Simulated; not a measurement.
Input

```
crystal:
  periodic: [false, false, false]
  atoms:
    - {symbol: Si, position_ang: [-1.094921, 1.457079, -0.443942]}
    - {symbol: N, position_ang: [0.603198, -0.382073, 0.368909]}
    - {symbol: C, position_ang: [0.029883, -0.923214, 1.584425]}
    - {symbol: C, position_ang: [0.792062, -1.389693, -0.657196]}
    - {symbol: H, position_ang: [-2.056002, 2.489676, -0.947756]}
    - {symbol: H, position_ang: [-1.060276, 1.645278, 1.026889]}
    - {symbol: H, position_ang: [-1.689352, 0.154345, -0.836901]}
    - {symbol: H, position_ang: [1.485917, 0.069517, 0.575631]}
    - {symbol: S, position_ang: [0.723816, 1.985701, -1.455881]}
    - {symbol: H, position_ang: [-0.026249, -0.145749, 2.347268]}
    - {symbol: H, position_ang: [-0.988543, -1.265106, 1.378775]}
    - {symbol: H, position_ang: [0.598094, -1.773935, 1.986085]}
    - {symbol: H, position_ang: [-0.185165, -1.768027, -0.968420]}
    - {symbol: H, position_ang: [1.271193, -0.943420, -1.529145]}
    - {symbol: H, position_ang: [1.393791, -2.243350, -0.314909]}
    - {symbol: H, position_ang: [0.202552, 3.033171, -2.113833]}
basis:
  gaussian: {orbitals: def2-TZVPP}
hamiltonian: {xc: pbe0, dispersion: d4}
output: {orbitals: {seedname: orbitals}}
```

Command:

```sh
dft run in.yaml --threads 8 --pin off --events-out ev --progress --plain --max-ram 19148MiB
```

The product side of a reaction path; geometry: PBE0-D4/def2-TZVP.

All numbers below come from RKS PBE0-D4/def2-TZVPP.

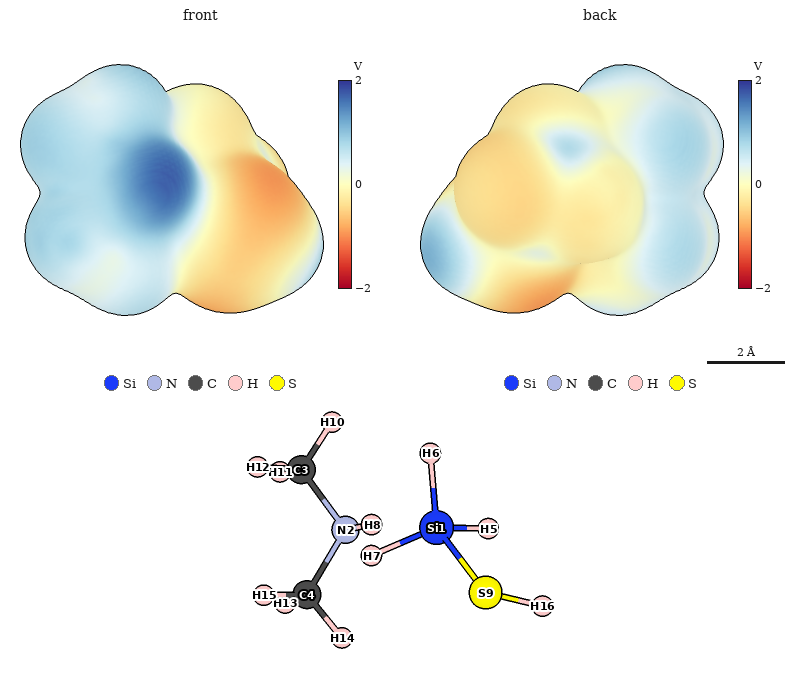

H4SSi···C2H7N. The molecular electrostatic potential painted on the density surface at 0.002 e/bohr³, seen from the front and from behind; the colour scale runs from red (negative) to blue (positive). The bare structure is drawn below in the same view.

Question: Where is the surface potential most negative and most positive?

Answer: The most negative region (about −0.9 V) lies over S9, the most positive (about +1.7 V) over H8.

The PBE0-D4/def2-TZVPP run behind this (16 atoms in its input) took 10 s on 8 threads of Intel Xeon at 2.5 GHz. The host was shared with other jobs. The program was a development build.
